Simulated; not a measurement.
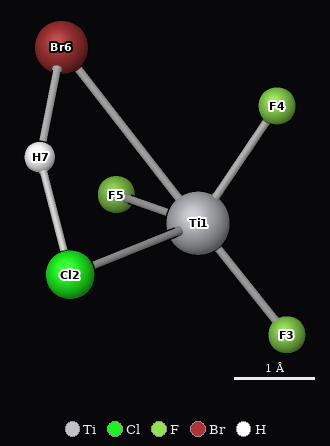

Fig. 1: The input geometry (ball-and-stick view, seen at a tilt; atoms are numbered from 1 in the order of the input). Sticks mark near contacts. Bond lengths as drawn: Br–H 1.79 Å, Br–Ti 2.85 Å, Cl–H 1.60 Å, Cl–Ti 2.72 Å and F–Ti 1.83 Å.

Geometry relaxation of TiHBrClF$_{3}$

The run: geometry relaxation of TiHBrClF$_{3}$. Method and program: RKS BLYP/def2-SVP.

The input holds or restrains some coordinates. It belongs to a series of runs on one base structure; here: pulled along the bonds that form and break, towards end B. Figures and captions count atoms from 1; the log counts them from 0 in places.

## Input
```yaml
crystal:
  periodic: [false, false, false]
  atoms:
    - { symbol: Ti, position_ang: [0.0, 0.0, 0.0] }
    - { symbol: Cl, position_ang: [0.0, 0.0, 2.72] }
    - { symbol: F, position_ang: [1.7257, 0.0, -0.6094] }
    - { symbol: F, position_ang: [-0.8619, 1.4933, -0.6094] }
    - { symbol: F, position_ang: [-0.8619, -1.4933, -0.6094] }
    - { symbol: Br, position_ang: [-2.7046, 0.0, 0.8987] }
    - { symbol: H, position_ang: [-1.522, 0.0, 2.2375] }
basis:
  gaussian: { orbitals: def2-SVP }
hamiltonian:
  xc: blyp
relax:
  f_tol: 0.15
  max_steps: 25
  restrain:
    - { distance: [0, 5], at: 2.55, k: 30.0 }
    - { distance: [6, 1], at: 1.37, k: 30.0 }
    - { distance: [0, 1], at: 3.57, k: 30.0 }
    - { distance: [6, 5], at: 2.75, k: 30.0 }
```

Run on 4 threads of Intel Xeon (Granite Rapids), 32 GiB of memory available, shared host.

Launch command:
```bash
dft run input.yaml --threads 4 --pin off --max-ram 5120MiB --backend cpu --events-out ev --progress --plain --runs-dir out
```

## The program's output
```
The last accepted step is kept in [file] (removed where the run ends without a failure and the disk answers)
Engine: dft, x86_64-unknown-linux-gnu
Functional definition: BLYP
  parameter beta = 0.0042
  parameter a = 0.04918
  parameter b = 0.132
  parameter c = 0.2533
  parameter d = 0.349
  exchange = b88_x(beta = beta)
  correlation = lyp_c(a = a, b = b, c = c, d = d)
1422 factors; their error is unknown
mean field evaluation 1: about -113826.2987 eV, gradient 7.3e1 eV
mean field evaluation 2: about -113202.7108 eV, gradient 4.8e2 eV
mean field evaluation 4: about -113768.7866 eV, gradient 1.9e2 eV
mean field evaluation 8: about -113836.7086 eV, gradient 3.3e-2 eV
mean field evaluation 16: about -113802.3925 eV, gradient 8.2e1 eV
mean field evaluation 32: about -113836.2317 eV, gradient 1.1e1 eV
mean field evaluation 64: about -113826.3447 eV, gradient 7.6e-4 eV
mean field evaluation 96: about -113835.6258 eV, gradient 1.1e1 eV
mean field -113836.61147562 eV, -4183.4183105023 hartree, gradient 1.1e-5 eV, S^2 0.000000; 7 other end points of the search recorded, 0 dependent functions left out
the calculation of the forces begins
reference -113836.61192640 eV, -4183.4183270683 hartree; 51, 51 occupied and 77, 77 virtual orbitals, 1422 factors
relax step   1: F+E_penalty+E_count = -113836.61147562 eV  Δ(F+E_penalty+E_count) = +0.000e0 eV  max|allowed force component| = 2.049e0 eV/Å  E_restraint = 26.88836303 eV  max|allowed force component, restraints' pulls added| = 2.505e1 eV/Å  Δτ_max = 0.0000 Å  (452 SCF iters, accepted)
  distance Ti 0 - Br 5 = 2.8500 Å
  distance H 6 - Cl 1 = 1.5966 Å
  distance Ti 0 - Cl 1 = 2.7200 Å
  distance H 6 - Br 5 = 1.7863 Å
these checks for a lower state are left out or cut short: starts, cluster_reference, orbital_swaps, neighbouring_geometries, increment
1422 factors; their error is unknown
mean field -113836.30753012 eV, -4183.4071407114 hartree, gradient 1.7e-5 eV, S^2 0.000000; 0 other end points of the search recorded, 0 dependent functions left out
[... from here on the field's lines of each further geometry are left out, up to the last ...]
relax step   2: F+E_penalty+E_count = -113836.30753012 eV  Δ(F+E_penalty+E_count) = +3.039e-1 eV  max|allowed force component| = 1.753e0 eV/Å  E_restraint = 11.46823010 eV  max|allowed force component, restraints' pulls added| = 1.542e1 eV/Å  Δτ_max = 0.1949 Å  (47 SCF iters, accepted)
relax step   3: F+E_penalty+E_count = -113836.09999136 eV  Δ(F+E_penalty+E_count) = +2.075e-1 eV  max|allowed force component| = 2.049e0 eV/Å  E_restraint = 3.04160968 eV  max|allowed force component, restraints' pulls added| = 7.955e0 eV/Å  Δτ_max = 0.1948 Å  (47 SCF iters, accepted)
relax step   4: F+E_penalty+E_count = -113836.49779500 eV  Δ(F+E_penalty+E_count) = -3.978e-1 eV  max|allowed force component| = 1.592e0 eV/Å  E_restraint = 0.16563369 eV  max|allowed force component, restraints' pulls added| = 1.990e0 eV/Å  Δτ_max = 0.1923 Å  (42 SCF iters, accepted)
relax step   5: F+E_penalty+E_count = -113837.12178429 eV  Δ(F+E_penalty+E_count) = -6.240e-1 eV  max|allowed force component| = 1.050e0 eV/Å  E_restraint = 0.02758901 eV  max|allowed force component, restraints' pulls added| = 1.050e0 eV/Å  Δτ_max = 0.1947 Å  (41 SCF iters, accepted)
relax step   6: F+E_penalty+E_count = -113837.53139802 eV  Δ(F+E_penalty+E_count) = -4.096e-1 eV  max|allowed force component| = 9.787e-1 eV/Å  E_restraint = 0.01105181 eV  max|allowed force component, restraints' pulls added| = 8.277e-1 eV/Å  Δτ_max = 0.1949 Å  (40 SCF iters, accepted)
relax step   7: F+E_penalty+E_count = -113837.89299753 eV  Δ(F+E_penalty+E_count) = -3.616e-1 eV  max|allowed force component| = 9.120e-1 eV/Å  E_restraint = 0.01731174 eV  max|allowed force component, restraints' pulls added| = 4.910e-1 eV/Å  Δτ_max = 0.2000 Å  (39 SCF iters, accepted)
relax step   8: F+E_penalty+E_count = -113838.05069856 eV  Δ(F+E_penalty+E_count) = -1.577e-1 eV  max|allowed force component| = 1.006e0 eV/Å  E_restraint = 0.02227405 eV  max|allowed force component, restraints' pulls added| = 3.272e-1 eV/Å  Δτ_max = 0.2000 Å  (37 SCF iters, accepted)
relax step   9: F+E_penalty+E_count = -113838.10986178 eV  Δ(F+E_penalty+E_count) = -5.916e-2 eV  max|allowed force component| = 9.391e-1 eV/Å  E_restraint = 0.02947752 eV  max|allowed force component, restraints' pulls added| = 1.968e-1 eV/Å  Δτ_max = 0.1214 Å  (38 SCF iters, accepted)
relax step  10: F+E_penalty+E_count = -113838.12216031 eV  Δ(F+E_penalty+E_count) = -1.230e-2 eV  max|allowed force component| = 9.495e-1 eV/Å  E_restraint = 0.02885713 eV  max|allowed force component, restraints' pulls added| = 9.177e-2 eV/Å  Δτ_max = 0.0628 Å  (33 SCF iters, accepted)
the calculation of the forces begins
reference -113838.12723318 eV, -4183.4740135655 hartree; 51, 51 occupied and 77, 77 virtual orbitals, 1422 factors
relax step  11: F+E_penalty+E_count = -113838.12678054 eV  Δ(F+E_penalty+E_count) = -4.620e-3 eV  max|allowed force component| = 9.529e-1 eV/Å  E_restraint = 0.02875960 eV  max|allowed force component, restraints' pulls added| = 1.446e-1 eV/Å  Δτ_max = 0.0978 Å  (34 SCF iters, accepted)
  distance Ti 0 - Br 5 = 2.5188 Å
  distance H 6 - Cl 1 = 1.3409 Å
  distance Ti 0 - Cl 1 = 3.5799 Å
  distance H 6 - Br 5 = 2.7505 Å
1422 factors; their error is unknown
mean field evaluation 192: about -113838.2213 eV, gradient 6.3e-2 eV
```

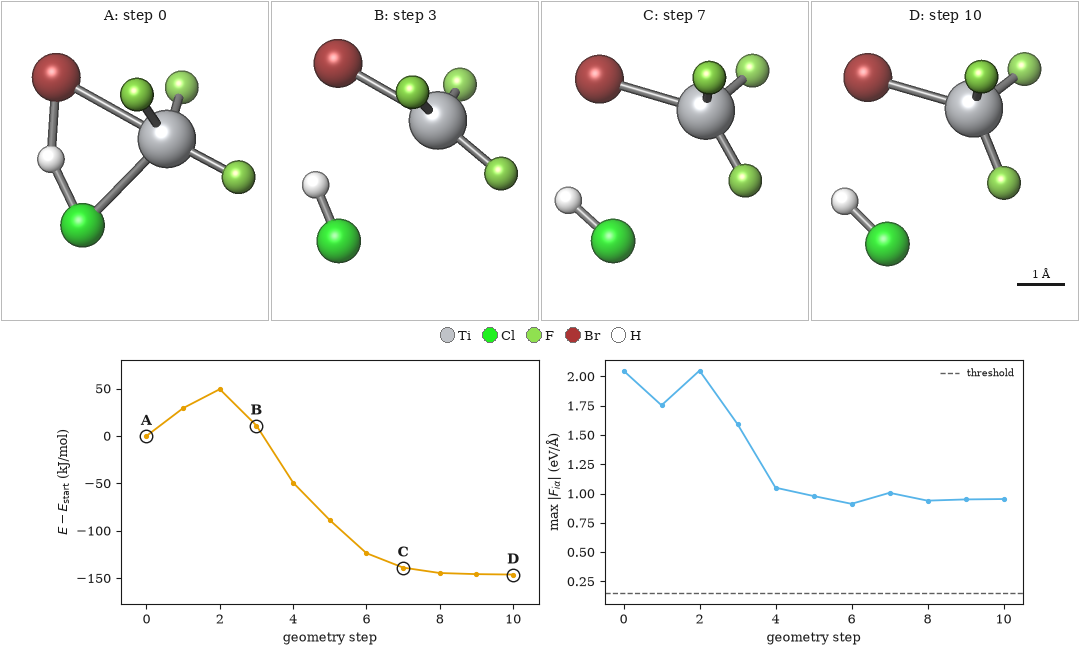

Fig. 2: Frames of the restrained relaxation (ball-and-stick view, seen at a tilt) above the curves, on which the letters mark them (the first geometry is step 0 here and step 1 in the log).

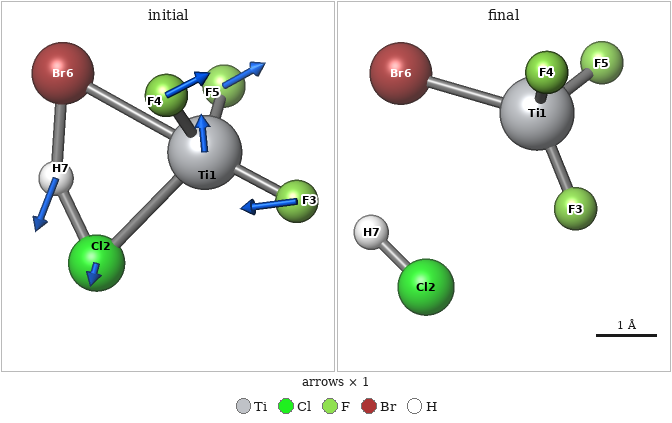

Fig. 3: Before (left) and after (right) the restrained relaxation, at one scale (ball-and-stick view, seen at a tilt). The blue arrows give the displacements, at true length. The energy falls by 146.2 kJ/mol in 10 geometry steps. Largest force component: 2 eV/Å at the start, 0.95 eV/Å at the end. The largest move after the best rigid fit is that of F3, 1.04 Å. Largest moves by element: F 1.04 Å, H 0.99 Å, Ti 0.67 Å, Cl 0.42 Å, Br 0.03 Å. Among the contacts that change: Br6–H7 1.786 → 2.751 Å, Ti1–Cl2 2.720 → 3.580 Å, Ti1–Br6 2.850 → 2.519 Å, Cl2–H7 1.597 → 1.341 Å. Bonds break: Br6–H7 (1.79 → 2.75 Å), Ti1–Cl2 (2.72 → 3.58 Å). Among the angles that change: F3–Ti1–Br6 178.9° → 127.6°, F4–Ti1–Br6 70.0° → 105.0°, F3–Ti1–F4 109.5° → 105.2°. (Atoms are counted from 1 in the order of the input.)

```
mean field -113838.12678054 eV, -4183.4739969311 hartree, gradient 1.4e-5 eV, S^2 0.000000; 1 other end points of the search recorded, 0 dependent functions left out
the calculation of the forces begins
reference -113838.12723318 eV, -4183.4740135655 hartree; 51, 51 occupied and 77, 77 virtual orbitals, 1422 factors
Total energy: -113838.12723318 eV, -4183.4740135655 hartree
Atom 0 at    -0.511553    -0.004714    -0.416257 Å, force    -0.719543     0.014786     0.204805 eV/Å
Atom 1 at     0.189517     0.013088     3.094247 Å, force    -0.949525    -0.002376     0.293280 eV/Å
Atom 2 at     1.110476    -0.012585     0.237600 Å, force    -0.108046    -0.006149    -0.057895 eV/Å
Atom 3 at    -0.588885     1.409118    -1.433658 Å, force    -0.005285    -0.054019     0.017307 eV/Å
Atom 4 at    -0.590904    -1.400047    -1.458428 Å, force    -0.011040     0.046977     0.016385 eV/Å
Atom 5 at    -2.682946    -0.009593     0.860270 Å, force     0.840541    -0.005527    -0.435144 eV/Å
Atom 6 at    -1.150405     0.004734     3.144225 Å, force     0.952900     0.006308    -0.038739 eV/Å
Dipole moment:    -0.086175    -0.003005     0.082007 e Å
```

## Trajectory as extended XYZ (Å, eV, eV/Å), 11 frames, from step=1 to step=11
```
7
Properties=species:S:1:pos:R:3:forces:R:3 step=1 energy=-113836.61148
Ti    0.0000    0.0000    0.0000   -2.0135   0.0000  -0.7517
Cl    0.0000    0.0000    2.7200    0.4153   0.0000  -1.1669
F     1.7257    0.0000   -0.6094   -1.7594   0.0000   0.8343
F    -0.8619    1.4933   -0.6094    2.0486  -1.5014   0.1525
F    -0.8619   -1.4933   -0.6094    2.0486   1.5014   0.1525
Br   -2.7046    0.0000    0.8987   -0.1714   0.0000   1.4468
H    -1.5220    0.0000    2.2375   -0.5682   0.0000  -0.6675
7
Properties=species:S:1:pos:R:3:forces:R:3 step=2 energy=-113836.30753
Ti   -0.0749    0.0000   -0.1366   -0.9147   0.0000   0.4606
Cl   -0.0073    0.0000    2.8864   -0.7131   0.0000  -1.2573
F     1.7040    0.0000   -0.6007   -1.7530   0.0000   0.7285
F    -0.8551    1.5016   -0.6211    1.4146  -0.3142  -0.6305
F    -0.8551   -1.5016   -0.6211    1.4146   0.3142  -0.6305
Br   -2.7480    0.0000    0.7418    0.0775   0.0000   1.3980
H    -1.3883    0.0000    2.3793    0.4742   0.0000  -0.0689
7
Properties=species:S:1:pos:R:3:forces:R:3 step=3 energy=-113836.09999
Ti   -0.1659    0.0000   -0.2483    0.8412   0.0000   1.3960
Cl   -0.0093    0.0000    3.0303   -0.3698   0.0000  -0.8086
F     1.6659    0.0000   -0.5866   -2.0489   0.0000   0.6552
F    -0.8423    1.5164   -0.6454    0.6892   1.3437  -1.2688
F    -0.8423   -1.5164   -0.6454    0.6892  -1.3437  -1.2688
Br   -2.7581    0.0000    0.5873   -0.0430   0.0000   1.2017
H    -1.2727    0.0000    2.5361    0.2421   0.0000   0.0932
7
Properties=species:S:1:pos:R:3:forces:R:3 step=4 energy=-113836.49780
Ti   -0.2699    0.0000   -0.3014    0.2932   0.0000   1.0074
Cl    0.0250    0.0000    3.1891   -0.1111   0.0000  -0.5463
F     1.5519    0.0000   -0.5421   -1.5924   0.0000   0.5817
F    -0.7941    1.5821   -0.7628    0.6691   0.6817  -1.0688
F    -0.7941   -1.5821   -0.7628    0.6691  -0.6817  -1.0688
Br   -2.7353    0.0000    0.4908    0.0830   0.0000   1.0352
H    -1.2082    0.0000    2.7173   -0.0108   0.0000   0.0596
7
Properties=species:S:1:pos:R:3:forces:R:3 step=5 energy=-113837.12178
Ti   -0.3632    0.0000   -0.2910   -0.1542   0.0000   0.0918
Cl    0.0675    0.0000    3.2395   -0.5041   0.0000  -0.6089
F     1.4370    0.0000   -0.4306   -1.0499   0.0000   0.6542
F    -0.7044    1.6048   -0.9341    0.3616  -0.5449  -0.4815
F    -0.7044   -1.6048   -0.9341    0.3616   0.5449  -0.4815
Br   -2.7643    0.0000    0.5699    0.6165   0.0000   0.6262
H    -1.1929    0.0000    2.8085    0.3685   0.0000   0.1997
7
Properties=species:S:1:pos:R:3:forces:R:3 step=6 energy=-113837.53140
Ti   -0.4256    0.0000   -0.3265   -0.0430   0.0000   0.1487
Cl    0.1181    0.0000    3.1978   -0.9787   0.0000  -0.5251
F     1.3606    0.0000   -0.2513   -0.8277   0.0000   0.5662
F    -0.6572    1.5719   -1.0782    0.0887  -0.5540  -0.3672
F    -0.6572   -1.5719   -1.0782    0.0887   0.5540  -0.3672
Br   -2.7644    0.0000    0.6587    0.8042   0.0000   0.3338
H    -1.1990    0.0000    2.9056    0.8678   0.0000   0.2108
7
Properties=species:S:1:pos:R:3:forces:R:3 step=7 energy=-113837.89300
Ti   -0.4449    0.0000   -0.3502   -0.4653   0.0000  -0.1225
Cl    0.1289    0.0000    3.1818   -0.9120   0.0000  -0.2482
F     1.3039    0.0000   -0.0897   -0.4910   0.0000   0.4400
F    -0.6418    1.4865   -1.2583    0.0569  -0.4576  -0.0918
F    -0.6418   -1.4865   -1.2583    0.0569   0.4576  -0.0918
Br   -2.7211    0.0000    0.7590    0.8768   0.0000   0.0509
H    -1.2080    0.0000    3.0439    0.8776   0.0000   0.0635
7
Properties=species:S:1:pos:R:3:forces:R:3 step=8 energy=-113838.05070
Ti   -0.4553    0.0000   -0.4172   -0.5963   0.0000   0.2451
Cl    0.0900    0.0000    3.1184   -0.8383   0.0000   0.1855
F     1.2536    0.0000   -0.0005   -0.3209   0.0000   0.2714
F    -0.6191    1.4383   -1.3912   -0.0033  -0.1730  -0.0778
F    -0.6191   -1.4383   -1.3911   -0.0033   0.1729  -0.0780
Br   -2.6270    0.0000    0.8697    0.7562   0.0001  -0.3898
H    -1.2478    0.0000    3.2399    1.0060   0.0000  -0.1563
7
Properties=species:S:1:pos:R:3:forces:R:3 step=9 energy=-113838.10986
Ti   -0.4787   -0.0012   -0.4205   -0.7800   0.0015   0.2436
Cl    0.1222    0.0005    3.1105   -0.8136   0.0008   0.2390
F     1.1900   -0.0010    0.1030   -0.0729  -0.0011   0.1968
F    -0.6054    1.4066   -1.4362   -0.0153   0.0014  -0.0561
F    -0.6039   -1.4062   -1.4406   -0.0180   0.0015  -0.0509
Br   -2.6368   -0.0003    0.8801    0.7605  -0.0032  -0.4469
H    -1.2121    0.0016    3.2317    0.9391  -0.0009  -0.1256
7
Properties=species:S:1:pos:R:3:forces:R:3 step=10 energy=-113838.12216
Ti   -0.4892   -0.0005   -0.4280   -0.7860  -0.0058   0.2449
Cl    0.1365    0.0041    3.0965   -0.8364  -0.0006   0.3049
F     1.1584   -0.0039    0.1572   -0.0736  -0.0010   0.0918
F    -0.5964    1.4022   -1.4551   -0.0120  -0.0041  -0.0069
F    -0.5992   -1.3988   -1.4609   -0.0100   0.0079  -0.0068
Br   -2.6381   -0.0044    0.8879    0.7684   0.0017  -0.5057
H    -1.1966    0.0014    3.2304    0.9495   0.0019  -0.1221
7
Properties=species:S:1:pos:R:3:forces:R:3 step=11 energy=-113838.12678
Ti   -0.5116   -0.0047   -0.4163   -0.7195   0.0148   0.2048
Cl    0.1895    0.0131    3.0942   -0.9495  -0.0024   0.2933
F     1.1105   -0.0126    0.2376   -0.1080  -0.0061  -0.0579
F    -0.5889    1.4091   -1.4337   -0.0053  -0.0540   0.0173
F    -0.5909   -1.4000   -1.4584   -0.0110   0.0470   0.0164
Br   -2.6829   -0.0096    0.8603    0.8405  -0.0055  -0.4351
H    -1.1504    0.0047    3.1442    0.9529   0.0063  -0.0387
```

## Key numbers

```csv
quantity,value
outcome,converged under the restraints of the input
total energy,−113838.1272 eV
mean-field energy,−113838.1272 eV
"largest force (length of the vector) at the end, held atoms and coordinates included",0.994 eV/Å
wall time,18 s (CPU time 64 s)
peak memory,0.32 GiB
```
